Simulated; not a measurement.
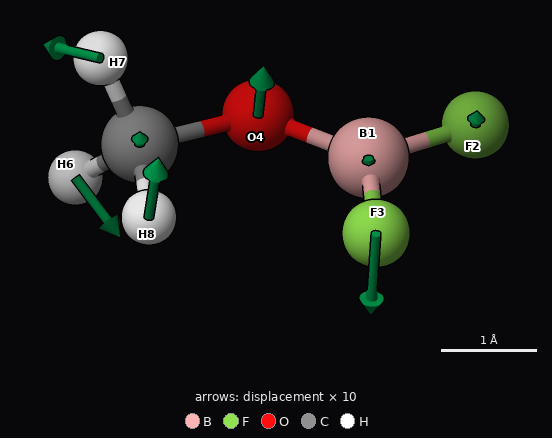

This is a relaxation of CH3BF2O. The starting structure is drawn; green arrows show the displacements, magnified 10 times. The two geometries are superimposed by the best rigid fit.

A ball-and-stick model, seen from a free direction.

It is one of the separated products of a reaction.

Level of theory: RKS PBE0-D4/def2-TZVP. (force threshold 0.005 eV/Å; at most 200 steps)

Describe the change and its energy.

Answer. An F atom moves most after the best rigid fit: 0.11 Å. By element the largest moves are F 0.11 Å, H 0.09 Å, O 0.07 Å, C 0.02 Å, B 0.01 Å. Over 11 accepted moves (13 points after the start) the energy falls by 0.06 kJ/mol. Largest force component: 0.047 eV/Å at the start, 0.0049 eV/Å at the end. The line search rejected the trial steps at points 1, 8 of the run, counted from 0.

Timing: the PBE0-D4/def2-TZVP relaxation behind this (8 atoms in its input) took 51 s of wall time on 4 threads of Intel Xeon at 2.5 GHz. The host was shared, so the time is rough. The program was a development build.
